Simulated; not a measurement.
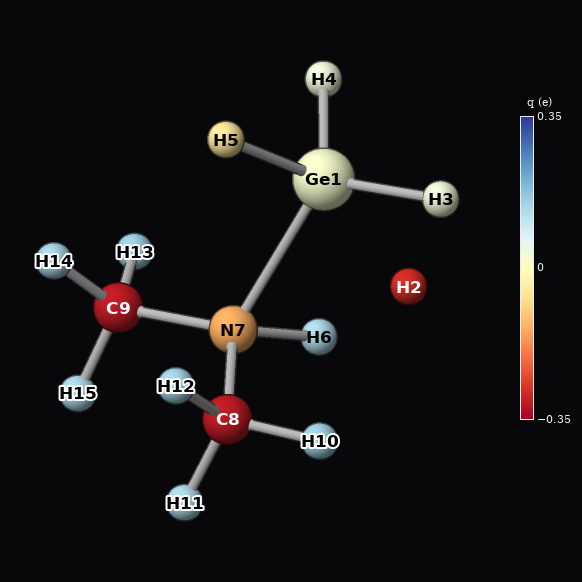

Atoms are coloured by their Mulliken charges. The geometry was computed by a saddle-point search with PBE0-D4/def2-TZVP. Level of theory: RKS PBE0-D4/def2-TZVP.

List the Mulliken charges.

```
atom  value (e)
 Ge1       0.02
  H2      −0.28
  H3       0.03
  H4       0.03
  H5      −0.05
  H6       0.13
  N7      −0.13
  C8      −0.31
  C9      −0.31
 H10       0.15
 H11       0.14
 H12       0.14
 H13       0.15
 H14       0.14
 H15       0.14
```

Mulliken values depend strongly on the basis set and can even reverse the polarity of a bond.

Run time: a run of the PBE0-D4/def2-TZVP vibrational analysis behind this (15 atoms in its input) took 2.6 min (wall time) on 8 threads of Arm Neoverse V2. The host was shared, and the program was a development build.
